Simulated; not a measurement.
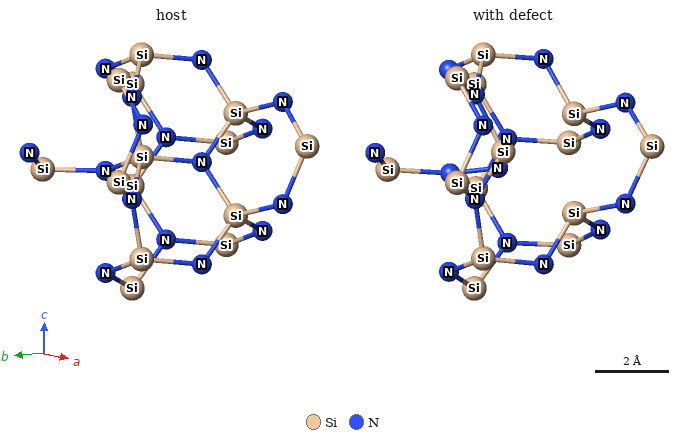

Left: perfect Si3N4. Right: the same region with a pair of point defects, after relaxing the atoms in a supercell of 42 sites. The picture is a ball-and-stick view of the atoms within 4.2 Å of one point, seen from a free direction.

Computed with DFT, PBEsol, PAW, plane waves. Set-up: plane-wave cutoff 420 eV; k-point mesh 1 × 1 × 1; mesh shifted by (0.25, 0.25, 0.25); no spin polarisation. Fermi-Dirac smearing of 0.01 eV. The axes drawn are those of the host's conventional cell.

**What kind of defect was made?**

A nitrogen atom is replaced by silicon and a silicon atom is replaced by nitrogen, the two sites 1.7 Å apart.

The charge state of the cell is 0.

**How does the lattice respond?**

In the host the N atom has 3 Si at 1.74 Å; the Si atom ends with 3 N at 1.67 to 1.76 Å. In the host the Si atom has 4 N at 1.73 to 1.74 Å; the N atom ends with 1 N at 1.42 Å, 1 Si at 1.67 Å. Of the host's atoms, a nitrogen atom moves furthest from its site, by 0.25 Å. The Si atom itself moves 1.55 Å from where it was put. The N atom itself moves 1.21 Å from where it was put.

Limits of the set-up: the periodic images lie only 7.6 Å apart, so the values are limited by the cell's size.

Time and hardware: the PBEsol relaxation behind this (42 atoms in its input) took 12 s on one NVIDIA H100 GPU, with 4 threads of AMD EPYC 7R13. Command: `dft run in.yaml --threads 4 --pin off --max-ram 42750MiB --runs-dir r --events-out ev --progress --plain --backend cuda --devices 0, --max-vram 37GiB`. The machine was shared, so the time is rough. The program was a development build.
